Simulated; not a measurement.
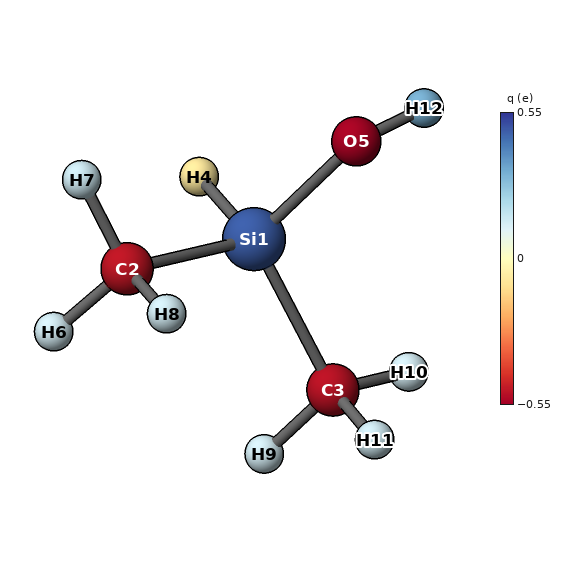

Atoms are coloured by their Mulliken charges. Computed geometry: PBE0-D4/def2-TZVP optimisation. Properties computed with RKS PBE0-D4/def2-TZVP.

Give the Mulliken charges atom by atom.

```tsv
atom	value (e)
Si1	0.47
C2	−0.49
C3	−0.50
H4	−0.07
O5	−0.53
H6	0.13
H7	0.14
H8	0.14
H9	0.13
H10	0.13
H11	0.14
H12	0.31
```

Mulliken values depend strongly on the basis set and can even reverse the polarity of a bond.

A run of the PBE0-D4/def2-TZVP vibrational analysis behind this (12 atoms in its input) took 2.4 min (wall time) on 8 threads of Intel Xeon at 2.5 GHz. The host was shared, so the time is rough. The program was a development build.
